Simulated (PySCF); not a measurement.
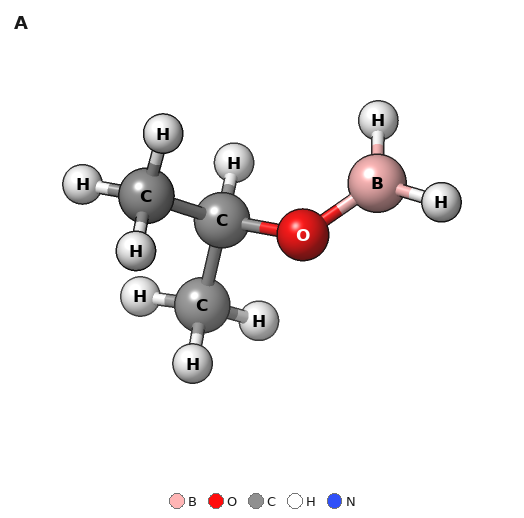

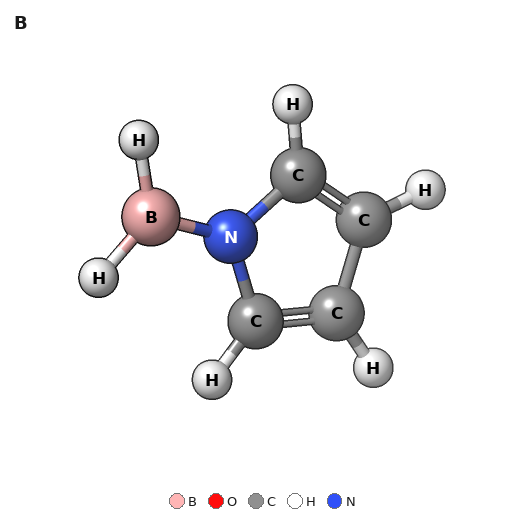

Two related species, optimised with PBE0-D3(BJ)/def2-SVP; properties computed with PySCF 2.14.0. Both: charge 0, singlet.

What are A and B?

A is C3H9BO (BOC(C)C), B is C4H6BN (Bn1cccc1).

Compare them. With PBE0/aug-cc-pVDZ: dipole moment (D), HOMO–LUMO gap (eV), HOMO energy (Kohn–Sham orbital) (eV), shielding of B (ppm), Hirshfeld charge of B (e), IAO charge of B (e). With PBE0-D3(BJ)/def2-SVP: mean B–H length (Å).

```tsv
quantity	A	B
dipole moment (D)	1.82	0.32
HOMO–LUMO gap (eV)	8.01	5.22
HOMO energy (Kohn–Sham orbital) (eV)	−8.44	−6.56
shielding of B (ppm)	66.8	64.1
Hirshfeld charge of B (e)	0.15	0.15
IAO charge of B (e)	0.12	0.04
mean B–H length (Å)	1.213	1.205
```

Each is one conformer, and no frequency run is at hand to confirm it as a minimum.

Wall time of the runs with 12 to 14 atoms in the input: PBE0/aug-cc-pVDZ NMR shielding (2 runs), 18 s each; PBE0-D3(BJ)/def2-SVP geometry optimisation (2 runs), 32 to 41 s each. They ran on one thread of Arm Neoverse V1. This isn't a like-for-like benchmark. The hosts were shared, so the times are rough.
